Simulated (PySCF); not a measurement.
# C₃H₁₀O₃Sn: NMR shieldings

What do calculations give for the NMR shieldings of C₃H₁₀O₃Sn (`[H][Sn]([O]C)([O]C)[O]C`)?

Computed with PySCF 2.14.0 and routines of our own; the level stands in each step. Atoms count from 0.

## Step 1: The starting structure

17 atoms, charge 0, multiplicity 1; geometry from: GFN2-xTB.

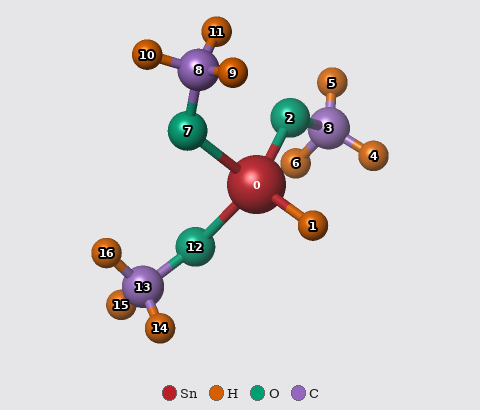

The starting geometry (tin red, hydrogen orange, oxygen teal, carbon purple); sticks join atoms by distance alone.

## Step 2: Relaxing the molecule at PBE0-D3(BJ)/def2-SVP

The job: settings as JSON, then the geometry in Å.

```
{"job": {"xc": "PBE0", "basis": "def2-SVP", "d3": "d3bj", "grid": 1, "maxiter": 30, "shake": 0.03, "kind": "geom"}, "charge": 0, "multiplicity": 1}
Sn     0.059080    -0.083840     0.700840
H     -0.024990    -0.021060     2.415910
O      1.755890    -0.135100    -0.098490
C      2.688760    -1.297440    -0.179630
H      2.935290    -1.654160     0.776780
H      3.435050    -1.025690    -0.797650
H      2.069790    -2.123590    -0.643990
O     -0.760630     1.638920    -0.097220
C     -0.173710     2.889850    -0.152810
H     -0.049140     3.355120     0.786660
H     -0.857720     3.469290    -0.805410
H      0.819200     2.793560    -0.681240
O     -1.101220    -1.485320    -0.110410
C     -2.468510    -1.557110    -0.211720
H     -2.935000    -1.723920     0.728030
H     -2.616890    -2.396440    -0.834310
H     -2.803810    -0.643680    -0.735090
```

Run with:

```sh
$ OMP_NUM_THREADS=1 python heavy_run.py task.json out
```

The driver reads the jobs from task.json and runs them one after another.

Output:

```text
step   0  E = -559.61036065  max force = 0.129749
step   1  E = -559.64315960  max force = 0.025308
step   2  E = -559.64619597  max force = 0.006856
step   3  E = -559.64679758  max force = 0.003551
step   4  E = -559.64697026  max force = 0.002121
step   5  E = -559.64717617  max force = 0.001822
step   6  E = -559.64731517  max force = 0.002307
step   7  E = -559.64753461  max force = 0.002558
step   8  E = -559.64777273  max force = 0.003380
step   9  E = -559.64794265  max force = 0.001904
step  10  E = -559.64828331  max force = 0.003173
step  11  E = -559.64839846  max force = 0.003139
step  12  E = -559.64883433  max force = 0.002326
step  13  E = -559.64923721  max force = 0.002216
step  14  E = -559.64949325  max force = 0.002115
step  15  E = -559.64960427  max force = 0.001017
step  16  E = -559.64969843  max force = 0.000818
step  17  E = -559.64993209  max force = 0.003526
step  18  E = -559.65030932  max force = 0.006678
step  19  E = -559.65023591  max force = 0.006167
step  20  E = -559.65103227  max force = 0.002356
step  21  E = -559.65115483  max force = 0.001088
step  22  E = -559.65121998  max force = 0.001281
step  23  E = -559.65128329  max force = 0.001274
step  24  E = -559.65134284  max force = 0.000937
step  25  E = -559.65137449  max force = 0.000552
step  26  E = -559.65139332  max force = 0.001073
step  27  E = -559.65141386  max force = 0.001007
step  28  E = -559.65144913  max force = 0.000750
step  29  E = -559.65149918  max force = 0.000569
step  30  E = -559.65155202  max force = 0.001102
optimisation not converged
```

It took 7.4 min on 1 thread of Arm Neoverse V1, shared host; peak memory 0.64 GiB.

Along the way: (the energy doesn't fall at every step)

```tsv
step	energy from step 0 (eV)	largest force component (eV/Å)
0	0.0000	6.6720
1	-0.8925	1.3014
2	-0.9751	0.3525
3	-0.9915	0.1826
4	-0.9962	0.1091
5	-1.0018	0.0937
6	-1.0056	0.1186
7	-1.0116	0.1315
8	-1.0180	0.1738
9	-1.0227	0.0979
10	-1.0319	0.1632
11	-1.0351	0.1614
12	-1.0469	0.1196
13	-1.0579	0.1140
14	-1.0649	0.1088
15	-1.0679	0.0523
16	-1.0704	0.0421
17	-1.0768	0.1813
18	-1.0871	0.3434
19	-1.0851	0.3171
20	-1.1067	0.1212
21	-1.1101	0.0559
22	-1.1118	0.0659
23	-1.1136	0.0655
24	-1.1152	0.0482
25	-1.1160	0.0284
26	-1.1166	0.0552
27	-1.1171	0.0518
28	-1.1181	0.0386
29	-1.1194	0.0293
30	-1.1209	0.0567
```

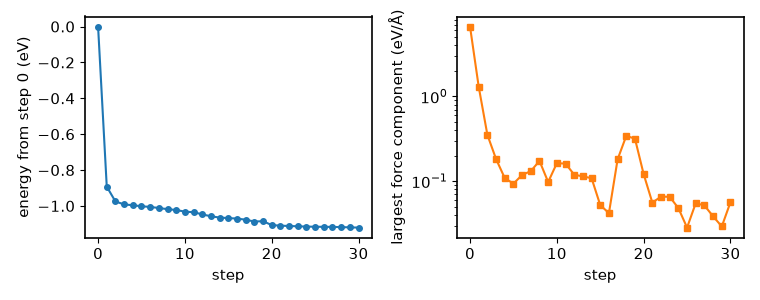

Energy and force, step by step.

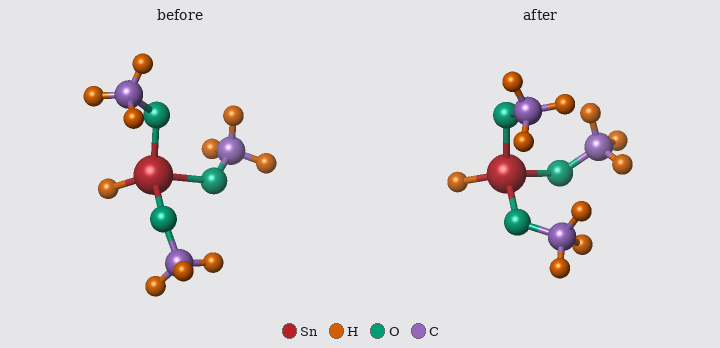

The geometry before (left) and after (right).

Close pairs (by a distance rule), those that changed most:

```tsv
bond	before (Å)	after (Å)	change (Å)
C3–H5	1.006	1.107	+0.101
Sn0–O2	1.876	1.976	+0.099
Sn0–O7	2.068	1.976	-0.092
O2–C3	1.493	1.404	-0.089
C3–H4	1.050	1.103	+0.053
C13–H15	1.056	1.108	+0.053
C8–H9	1.056	1.103	+0.048
C13–H14	1.062	1.103	+0.040
```

The next job starts from the end point, and lists it.

The optimisation stopped before it met its thresholds, so this geometry is not quite a stationary point, and what follows inherits that.

```tsv
at the end point	value
point group (found at 0.08 Å tolerance)	C1
rotational constants (GHz, main isotopes)	1.500, 1.465, 1.256
dipole moment (D)	0.84
```

## Step 3: NMR shieldings: PBE0/pcSseg-1 Sn:us-x2c-TZVPall-2c, spin–orbit

The job: settings as JSON, then the geometry in Å.

```
{"job": {"kind": "hnmr", "xc": "PBE0", "basis": {"default": "pcSseg-1", "Sn": "us-x2c-TZVPall-2c"}, "rel": "so"}, "charge": 0, "multiplicity": 1}
Sn     0.128440    -0.083037     1.570068
H      0.250005    -0.166490     3.255763
O      1.853050    -0.454431     0.680625
C      1.905355    -1.132870    -0.547421
H      2.905371    -1.584460    -0.657729
H      1.749832    -0.450312    -1.405190
H      1.159577    -1.945390    -0.624396
O     -0.460839     1.712497     0.994043
C     -0.052239     2.260906    -0.229401
H     -0.147097     3.358753    -0.175108
H     -0.681307     1.914663    -1.072587
H      1.000319     2.029538    -0.478510
O     -1.172063    -1.386412     0.846030
C     -1.944466    -1.072396    -0.282312
H     -2.731347    -1.837606    -0.389604
H     -1.350971    -1.076615    -1.217970
H     -2.440180    -0.086947    -0.206051
```

Method: PBE0/pcSseg-1 Sn:us-x2c-TZVPall-2c GIAO NMR shielding, X2C with spin-orbit coupling, screened-nuclear two-electron part, Gaussian nuclei, gas phase.

Output:

```text
spin-free SCF
coarse grid: 63832 points
cycle   1  E = -6521.7371299680  dE =  3.784e-01  |g| = 1.171e+00  |ddm| = 1.695e+02
cycle   2  E = -6521.1911199146  dE =  5.460e-01  |g| = 2.048e+00  |ddm| = 2.419e+00
cycle   3  E = -6521.9901790039  dE = -7.991e-01  |g| = 8.603e-02  |ddm| = 1.694e+00
cycle   4  E = -6521.9911586701  dE = -9.797e-04  |g| = 3.594e-02  |ddm| = 8.624e-02
cycle   5  E = -6521.9912926096  dE = -1.339e-04  |g| = 9.879e-03  |ddm| = 3.331e-02
cycle   6  E = -6521.9913020210  dE = -9.411e-06  |g| = 3.909e-03  |ddm| = 7.761e-03
cycle   7  E = -6521.9913046078  dE = -2.587e-06  |g| = 1.006e-03  |ddm| = 3.210e-03
final grid: 135016 points
cycle   8  E = -6521.9897197180  dE = -3.917e-07  |g| = 2.194e-03  |ddm| = 2.488e-03
cycle   9  E = -6521.9897179301  dE =  1.788e-06  |g| = 3.652e-03  |ddm| = 3.653e-03
cycle  10  E = -6521.9897203327  dE = -2.403e-06  |g| = 3.238e-04  |ddm| = 2.634e-03
cycle  11  E = -6521.9897203510  dE = -1.836e-08  |g| = 6.185e-05  |ddm| = 2.291e-04
cycle  12  E = -6521.9897203515  dE = -4.384e-10  |g| = 1.461e-05  |ddm| = 4.654e-05
converged SCF energy = -6521.9897203515
two-component SCF
cycle   1  E = -6521.3417048941  dE = -6.521e+03  |FDS-SDF| = 4.462e+01
cycle   2  E = -6522.8166354625  dE = -1.475e+00  |FDS-SDF| = 3.220e-01
cycle   3  E = -6522.8170560644  dE = -4.206e-04  |FDS-SDF| = 8.586e-03
cycle   4  E = -6522.8170603374  dE = -4.273e-06  |FDS-SDF| = 3.983e-03
cycle   5  E = -6522.8170610436  dE = -7.062e-07  |FDS-SDF| = 1.323e-03
cycle   6  E = -6522.8170612508  dE = -2.072e-07  |FDS-SDF| = 4.971e-04
cycle   7  E = -6522.8170613015  dE = -5.070e-08  |FDS-SDF| = 1.414e-04
cycle   8  E = -6522.8170613076  dE = -6.123e-09  |FDS-SDF| = 3.079e-05
converged, E = -6522.8170613076

Field gradients (au) and densities at the nuclei (bohr^-3)
atom        Vxx        Vyy        Vzz        centre      nuclear mean
  0 Sn     1.0497     1.1206    -2.1703     174462.019     173251.578
  1 H     -0.0557    -0.0557     0.1114          0.326          0.326
  2 O     -0.3055    -1.4311     1.7366        282.319        282.319
  3 C     -0.1714    -0.1961     0.3675        114.383        114.383
  4 H     -0.1318    -0.1506     0.2824          0.386          0.386
  5 H     -0.1270    -0.1473     0.2743          0.389          0.389
  6 H     -0.1246    -0.1472     0.2718          0.387          0.387
  7 O     -0.3096    -1.4259     1.7355        282.314        282.313
  8 C     -0.1698    -0.1935     0.3633        114.382        114.382
  9 H     -0.1314    -0.1502     0.2815          0.386          0.386
 10 H     -0.1268    -0.1469     0.2737          0.388          0.388
 11 H     -0.1245    -0.1471     0.2716          0.387          0.387
 12 O     -0.2880    -1.4429     1.7309        282.325        282.325
 13 C     -0.1662    -0.1967     0.3629        114.383        114.383
 14 H     -0.1318    -0.1506     0.2823          0.386          0.386
 15 H     -0.1254    -0.1471     0.2725          0.389          0.389
 16 H     -0.1254    -0.1476     0.2730          0.387          0.387
without picture change
  0 Sn                          -2.4105                    356105.493

Core orbital energies (eV)
atom   shell        mean    spread
  0 Sn 1s       -29054.781   0.000
  0 Sn 2s        -4410.043   0.000
  0 Sn 3s         -861.707   0.000
  0 Sn 4s         -141.228   0.000
  0 Sn 2p1/2     -4116.187   0.000
  0 Sn 2p3/2     -3886.012   0.008
  0 Sn 3p1/2      -742.151   0.000
  0 Sn 3p3/2      -699.667   0.030
  0 Sn 4p1/2      -100.995   0.000
  0 Sn 4p3/2       -93.337   0.027
  0 Sn 3d3/2      -488.857   0.031
  0 Sn 3d5/2      -480.251   0.041
  0 Sn 4d3/2       -30.009   0.027
  0 Sn 4d5/2       -28.955   0.119

Shielding tensors (ppm)
atom      isotropic    diamagn.    paramagn.     s11        s22        s33       span
  0 Sn     3638.36     4740.21    -1101.85    3603.18    3613.91    3697.99      94.82
  1 H        23.58       27.33       -3.75      14.66      14.75      41.33      26.67
  2 O       302.84      396.30      -93.46     237.70     299.10     371.72     134.02
  3 C       128.22      245.17     -116.95      95.65     105.14     183.87      88.22
  4 H        27.28       27.70       -0.42      22.68      24.24      34.91      12.24
  5 H        27.38       31.34       -3.96      22.92      24.96      34.27      11.35
  6 H        26.96       30.72       -3.76      21.61      25.58      33.71      12.10
  7 O       300.54      396.34      -95.80     231.22     301.03     369.37     138.15
  8 C       128.24      245.35     -117.11      96.27     104.74     183.71      87.43
  9 H        27.27       27.77       -0.50      22.70      24.21      34.89      12.19
 10 H        27.34       31.41       -4.07      22.79      25.05      34.19      11.39
 11 H        27.02       30.94       -3.92      21.69      25.57      33.79      12.10
 12 O       301.32      396.22      -94.90     236.10     295.11     372.75     136.65
 13 C       127.84      245.19     -117.36      96.79     103.76     182.95      86.16
 14 H        27.24       27.83       -0.59      22.68      24.19      34.84      12.16
 15 H        27.38       31.91       -4.53      22.87      25.11      34.15      11.29
 16 H        27.02       30.42       -3.39      22.03      25.16      33.87      11.84
```

It took 4.6 min on 1 thread of Arm Neoverse V1, shared host; peak memory 1.6 GiB.

In short:

```tsv
quantity	value
energy from spin-orbit coupling	-0.8273 Eh
```

## Step 4: NMR shieldings: PBE0/pcSseg-1 Sn:us-x2c-TZVPall-2c, spin-free

The job, as its differences from that of step 3:

```diff
@@ -1,2 +1,2 @@
-{"job": {"kind": "hnmr", "xc": "PBE0", "basis": {"default": "pcSseg-1", "Sn": "us-x2c-TZVPall-2c"}, "rel": "so"}, "charge": 0, "multiplicity": 1}
+{"job": {"kind": "hnmr", "xc": "PBE0", "basis": {"default": "pcSseg-1", "Sn": "us-x2c-TZVPall-2c"}, "rel": "sf"}, "charge": 0, "multiplicity": 1}
 Sn     0.128440    -0.083037     1.570068
```

With the program's defaults for keys left out, this is: PBE0/pcSseg-1 Sn:us-x2c-TZVPall-2c GIAO NMR shielding, spin-free X2C, Gaussian nuclei, gas phase.

Output:

```text
spin-free SCF
coarse grid: 63832 points
cycle   1  E = -6521.7371299680  dE =  3.784e-01  |g| = 1.171e+00  |ddm| = 1.695e+02
cycle   2  E = -6521.1911199146  dE =  5.460e-01  |g| = 2.048e+00  |ddm| = 2.419e+00
cycle   3  E = -6521.9901790039  dE = -7.991e-01  |g| = 8.603e-02  |ddm| = 1.694e+00
cycle   4  E = -6521.9911586701  dE = -9.797e-04  |g| = 3.594e-02  |ddm| = 8.624e-02
cycle   5  E = -6521.9912926096  dE = -1.339e-04  |g| = 9.879e-03  |ddm| = 3.331e-02
cycle   6  E = -6521.9913020210  dE = -9.411e-06  |g| = 3.909e-03  |ddm| = 7.761e-03
cycle   7  E = -6521.9913046078  dE = -2.587e-06  |g| = 1.006e-03  |ddm| = 3.210e-03
final grid: 135016 points
cycle   8  E = -6521.9897197180  dE = -3.917e-07  |g| = 2.194e-03  |ddm| = 2.488e-03
cycle   9  E = -6521.9897179301  dE =  1.788e-06  |g| = 3.652e-03  |ddm| = 3.653e-03
cycle  10  E = -6521.9897203327  dE = -2.403e-06  |g| = 3.238e-04  |ddm| = 2.634e-03
cycle  11  E = -6521.9897203510  dE = -1.836e-08  |g| = 6.185e-05  |ddm| = 2.291e-04
cycle  12  E = -6521.9897203515  dE = -4.384e-10  |g| = 1.461e-05  |ddm| = 4.654e-05
converged SCF energy = -6521.9897203515
check of the scalar solution
cycle   1  E = -6521.9897203514  dE = -6.522e+03  |FDS-SDF| = 4.052e+00
cycle   2  E = -6521.9905696468  dE = -8.493e-04  |FDS-SDF| = 2.348e-03
cycle   3  E = -6521.9905696473  dE = -5.766e-10  |FDS-SDF| = 7.368e-05
converged, E = -6521.9905696473

Field gradients (au) and densities at the nuclei (bohr^-3)
atom        Vxx        Vyy        Vzz        centre      nuclear mean
  0 Sn     1.0455     1.1164    -2.1618     174361.522     173151.080
  1 H     -0.0557    -0.0558     0.1115          0.327          0.327
  2 O     -0.3064    -1.4300     1.7364        282.319        282.318
  3 C     -0.1714    -0.1961     0.3675        114.383        114.383
  4 H     -0.1318    -0.1506     0.2824          0.386          0.386
  5 H     -0.1270    -0.1473     0.2743          0.389          0.389
  6 H     -0.1246    -0.1472     0.2718          0.387          0.387
  7 O     -0.3104    -1.4248     1.7352        282.313        282.313
  8 C     -0.1698    -0.1935     0.3633        114.382        114.382
  9 H     -0.1314    -0.1502     0.2815          0.386          0.386
 10 H     -0.1268    -0.1469     0.2737          0.388          0.388
 11 H     -0.1245    -0.1471     0.2716          0.387          0.387
 12 O     -0.2890    -1.4418     1.7307        282.325        282.324
 13 C     -0.1662    -0.1967     0.3629        114.383        114.383
 14 H     -0.1318    -0.1506     0.2823          0.386          0.386
 15 H     -0.1254    -0.1471     0.2725          0.389          0.389
 16 H     -0.1254    -0.1476     0.2730          0.387          0.387
without picture change
  0 Sn                          -2.4078                    356117.888

Core orbital energies (eV)
atom   shell        mean    spread
  0 Sn 1s       -29056.304   0.000
  0 Sn 2s        -4410.344   0.000
  0 Sn 3s         -861.778   0.000
  0 Sn 4s         -141.243   0.000
  0 Sn 2p        -3959.997   0.012
  0 Sn 3p         -713.353   0.045
  0 Sn 4p          -95.800   0.042
  0 Sn 3d         -483.720   0.045
  0 Sn 4d          -29.380   0.190

Shielding tensors (ppm)
atom      isotropic    diamagn.    paramagn.     s11        s22        s33       span
  0 Sn     2778.17     5137.66    -2359.50    2757.79    2767.62    2809.09      51.31
  1 H        25.74       27.37       -1.64      17.64      17.73      41.84      24.19
  2 O       299.80      396.10      -96.30     234.94     295.58     368.87     133.93
  3 C       127.55      244.89     -117.34      94.83     104.78     183.04      88.22
  4 H        27.36       27.70       -0.34      22.67      24.43      34.97      12.30
  5 H        27.38       31.34       -3.96      22.95      24.93      34.27      11.32
  6 H        26.99       30.73       -3.73      21.63      25.59      33.76      12.13
  7 O       297.46      396.14      -98.68     228.49     297.39     366.49     138.01
  8 C       127.59      245.08     -117.49      95.47     104.39     182.90      87.43
  9 H        27.35       27.77       -0.42      22.70      24.41      34.94      12.25
 10 H        27.35       31.41       -4.07      22.82      25.03      34.19      11.36
 11 H        27.04       30.94       -3.90      21.71      25.57      33.84      12.13
 12 O       298.32      396.03      -97.71     233.56     291.51     369.89     136.33
 13 C       127.17      244.92     -117.74      96.10     103.28     182.13      86.03
 14 H        27.34       27.83       -0.50      22.69      24.41      34.90      12.21
 15 H        27.37       31.91       -4.54      22.87      25.09      34.15      11.28
 16 H        27.05       30.42       -3.37      22.07      25.17      33.90      11.83
```

Run time: 93 s. Hardware: 1 thread of Arm Neoverse V1, shared host; peak memory 1.3 GiB.

## Step 5: Shieldings side by side

```tsv
run	Sn0	O7	O2	O12	H1	C3	C13	time
step 3, PBE0/pcSseg-1 Sn:us-x2c-TZVPall-2c, spin–orbit	3638.4	300.5	302.8	301.3	23.6	128.2	127.8	4.6 min
step 4, PBE0/pcSseg-1 Sn:us-x2c-TZVPall-2c, spin-free	2778.2	297.5	299.8	298.3	25.7	127.5	127.2	93 s
```

## Step 6: Results

| quantity | value |
| --- | --- |
| point group | C1 |
| rotational constants (main isotopes) | 1.50, 1.47, 1.26 GHz |
| energy from spin-orbit coupling (step 3, PBE0/pcSseg-1 Sn:us-x2c-TZVPall-2c, spin–orbit) | -0.8273 Eh |
| shieldings (step 3, PBE0/pcSseg-1 Sn:us-x2c-TZVPall-2c, spin–orbit) | Sn0 3638.4, O2 302.8, C3 128.2, O7 300.5, C8 128.2, O12 301.3, C13 127.8 ppm |
| shieldings (step 4, PBE0/pcSseg-1 Sn:us-x2c-TZVPall-2c, spin-free) | Sn0 2778.2, O2 299.8, C3 127.5, O7 297.5, C8 127.6, O12 298.3, C13 127.2 ppm |

The start was shaken at random, so part of the energy gained undoes that. The optimisation took 30 steps and gained 1.121 eV; among the close pairs (by a distance rule), C3–H5 changed most, from 1.006 to 1.107 Å. A contracted two-component basis is stiff near heavy nuclei, so the absolute shieldings of the heavy atoms from it are rough. Sn0 moves most between the runs, by 860 ppm; the labels say what changes from run to run.
